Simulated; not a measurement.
```yaml
atoms:
  - { symbol: Si, position_ang: [-0.9689, 0.0774, -0.4306] }
  - { symbol: Si, position_ang: [1.2260, -1.2280, 0.7253] }
  - { symbol: F, position_ang: [-1.3322, -1.2991, -1.1305] }
  - { symbol: F, position_ang: [-2.3209, 0.9170, -0.7355] }
  - { symbol: C, position_ang: [0.2883, 1.1955, -1.1991] }
  - { symbol: H, position_ang: [-0.4572, -0.3033, 1.5717] }
  - { symbol: O, position_ang: [-1.4178, 0.0591, 1.3155] }
  - { symbol: H, position_ang: [2.3797, -0.3343, 1.0703] }
  - { symbol: H, position_ang: [1.2869, -2.3671, 1.6973] }
  - { symbol: H, position_ang: [1.5747, -1.8202, -0.6028] }
  - { symbol: H, position_ang: [-0.1542, 1.7021, -2.0611] }
  - { symbol: H, position_ang: [1.1825, 0.6554, -1.5082] }
  - { symbol: H, position_ang: [0.5901, 1.9551, -0.4726] }
  - { symbol: H, position_ang: [-1.8770, 0.7905, 1.7603] }
```

A transition-state structure; geometry: PBE0-D4/def2-TZVP.

Computed with RKS PBE0-D4/def2-TZVPP.

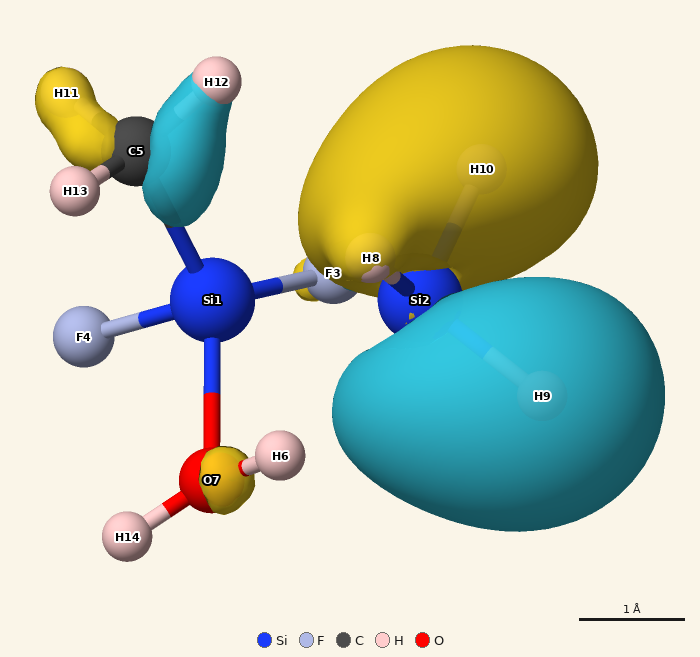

CH$_{5}$F$_{2}$OSi···H$_{3}$Si. The HOMO−1 at ±0.08 Å⁻³ᐟ² (yellow and cyan are the two phases), seen at a tilt.

### Where does this orbital lie, and at what energy?

Its weight (Hirshfeld) is mainly on Si2 (about 40 %), H9 (about 30 %) and H10 (about 25 %). Its energy is −9.07 eV.

Cost: the PBE0-D4/def2-TZVPP run behind this (14 atoms in its input) took 1.4 s of wall time on one NVIDIA H100 GPU, with 4 threads of AMD EPYC 7R13. Launch command: `dft run in.yaml --threads 4 --pin off --events-out ev --progress --plain --max-ram 41984MiB --backend cuda --devices 0, --max-vram 37GiB`. The host and GPU were shared, so the time is rough. The program was a development build.
